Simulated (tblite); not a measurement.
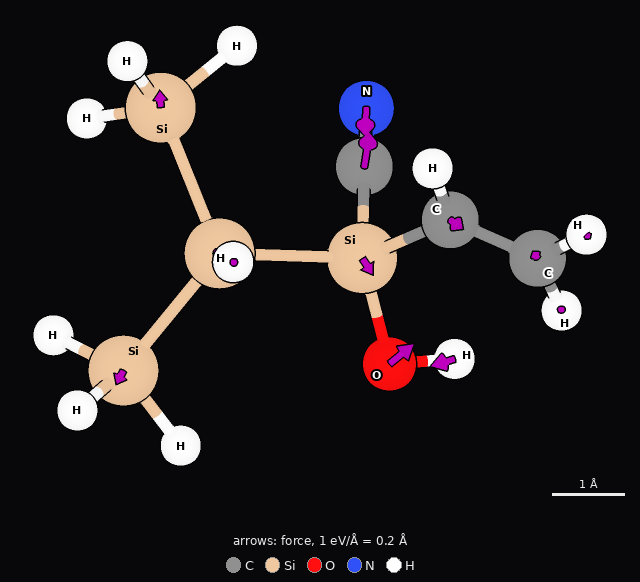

Starting geometry of C$_{3}$H$_{11}$NOSi$_{4}$ with the computed forces as purple arrows. The picture is a ball-and-stick view, seen face on.

Computed with tblite, GFN2-xTB geometry optimisation, gas phase. 

Question: Is this structure relaxed? If not, where do the atoms go?

Answer: It isn't relaxed: the largest force vector, on a C atom, is 3.66 eV/Å. The final displacements have little in common with the starting forces (cosine between the two patterns 0.14). Over 122 geometry steps the energy falls by 0.715 eV. An H atom moves most after the best rigid fit: 1.23 Å. By element the largest moves are H 1.23 Å, C 0.51 Å, Si 0.31 Å, O 0.24 Å, N 0.22 Å. Near-neighbour distances that change, for instance: Si–Si 2.229 → 2.333 Å, H–O 1.011 → 0.955 Å, O–Si 1.676 → 1.634 Å, C–Si 1.840 → 1.881 Å. Bond angles that change, for instance: C–Si–Si 105.8° → 121.2°, Si–O–H 108.5° → 123.1°, O–Si–Si 114.2° → 102.1°. Among other motions, groups turn about C–Si by about 40°. Cost: 3 s on 1 thread of Arm Neoverse N1 (shared host).
